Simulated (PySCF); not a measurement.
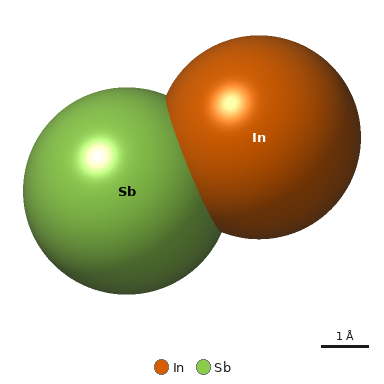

A diatomic species, drawn at its B3LYP/3-21G (UKS) bond length. State: neutral, triplet. Singly occupied orbitals: π↑↑. Program: PySCF 2.14.0; non-relativistic.

Give the equilibrium distance, the harmonic wavenumber and the dissociation energy to ground-configuration atoms with B3LYP/3-21G (UKS); BP86/3-21G (UKS); CCSD/3-21G (UHF); HF/3-21G (UHF); MP2/3-21G (UHF); PBE/3-21G (UKS); PBE0/3-21G (UKS); SCS-MP2/3-21G (UHF); revPBE/3-21G (UKS).

The species is InSb.

```csv
level,r_e (Å),ω_e (cm⁻¹),D_e (eV)
B3LYP/3-21G (UKS),3.076,130,1.64
BP86/3-21G (UKS),3.070,131,1.77
CCSD/3-21G (UHF),3.143,114,1.00
HF/3-21G (UHF),3.125,112,0.45
MP2/3-21G (UHF),3.093,131,0.87
PBE/3-21G (UKS),3.074,130,1.76
PBE0/3-21G (UKS),3.047,134,1.59
SCS-MP2/3-21G (UHF),3.106,133,0.88
revPBE/3-21G (UKS),3.100,127,1.58
```
